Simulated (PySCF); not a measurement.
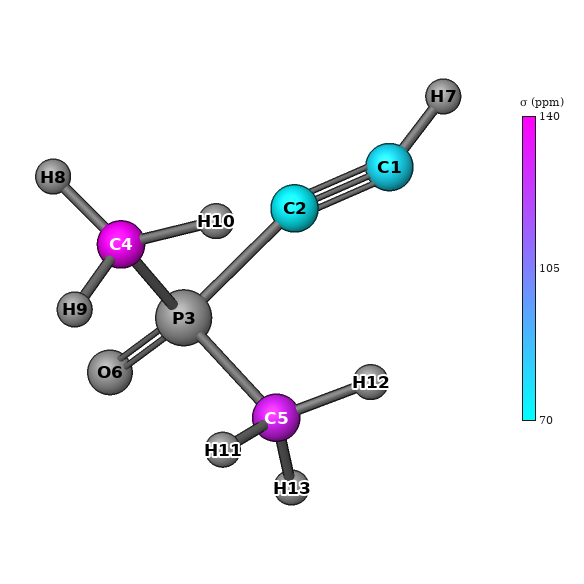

Atoms are coloured by their isotropic NMR shieldings (C only, the others grey). Geometry: a distorted geometry made from a computed GFN2-xTB structure, not a minimum. Method: GIAO PBE0/pcSseg-1 NMR shielding, non-relativistic, gas phase (PySCF 2.14.0).

Give the isotropic NMR shieldings of the C atoms atom by atom.

```tsv
atom	σ (ppm)
C1	77.4
C2	73.1
C4	138.9
C5	130.8
```

Run time: the PBE0/pcSseg-1 NMR shielding run behind this (13 atoms in its input) took 44 s (wall time) on one thread (processor not recorded).
